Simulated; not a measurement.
# Where B sits on Au(111)

B atoms on one face of an Au(111) slab of four planes, one for every four atoms of the outermost plane. The atoms were relaxed with PBE. Deeper planes are drawn paler.

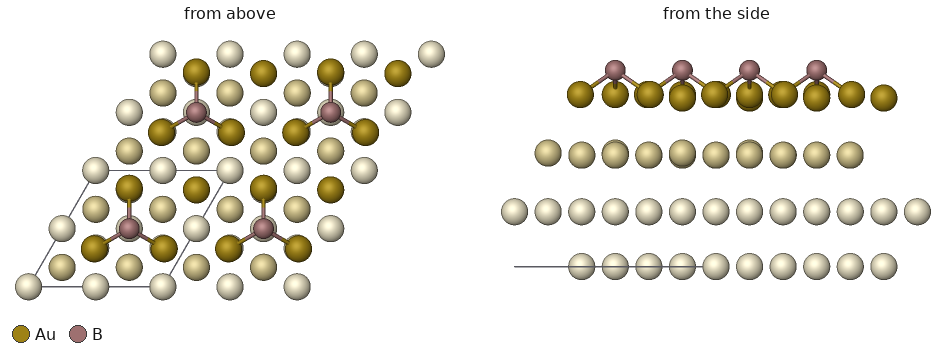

Each B sits in a hollow between three atoms, 1.08 Å above the outermost plane of Au, with B–Au distances of 2.02 Å. No atom of the second plane lies below it, which makes it the fcc hollow. Whether another site would be lower in energy isn't told by this run.

Measured cost: 3.8 min on 4 threads of Arm Neoverse V1, shared host (relaxation of atoms and DOS, PBE, BAu16, 17 atoms, k-mesh 6×6×1, cutoff 420 eV).
